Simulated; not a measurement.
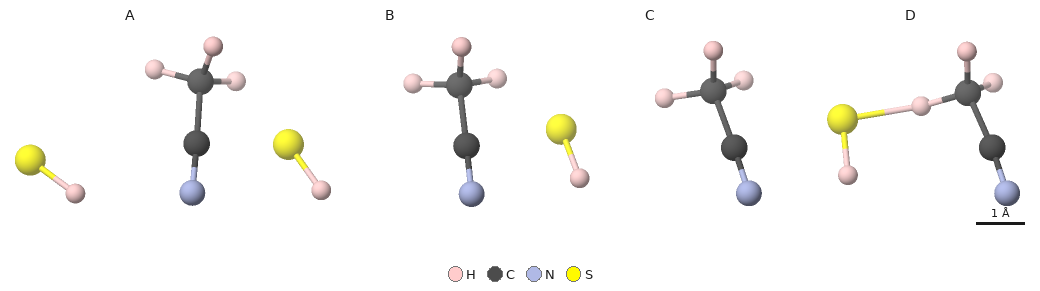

4 geometries from one relaxation of C₂H₄NS (multiplicity 2) (started from a transition state, displaced along its imaginary mode), in shuffled order. Style: ball-and-stick. Shown at a tilt.

All numbers below come from UKS PBE0-D4/def2-TZVP. Settings: force threshold 0.005 eV/Å; at most 200 steps.

> Order the frames from highest to lowest energy.

D, C, B, A. They are steps 0, 3, 7, 19, at +0.612 eV, +0.136 eV, +0.027 eV relative to the last. The atom that moves furthest after the best rigid fit is the S atom (1.11 Å). Largest moves by element: S 1.11 Å, H 0.83 Å, N 0.76 Å, C 0.37 Å. Near-neighbour distances that change, for instance: H–S 1.691 → 3.264 Å, C–S 2.760 → 3.985 Å, H–S 1.300 → 1.348 Å, C–H 1.115 → 1.091 Å. Bonds break, among them: H–S (1.69 → 3.26 Å). Among the angles between lasting bonds that change: H–C–H 98.3° → 109.2°, H–C–H 114.4° → 109.2°, C–C–N 174.9° → 178.7°. Over 18 accepted moves (19 points after the start) the energy falls by 0.612 eV. The largest force component goes from 1.9 to 0.0022 eV/Å. The line search rejected the trial step at point 11 of the run, counted from 0. The forces were under the threshold at step 15 (counted from 0), but the run went on from there.

The PBE0-D4/def2-TZVP run behind this (8 atoms in its input) took 1.9 min of wall time on 4 threads of Arm Neoverse V1. Command: `dft run in.yaml --threads 4 --pin off --events-out ev --progress --plain --max-ram 9574MiB`. The host was shared with other jobs. The program was a development build.
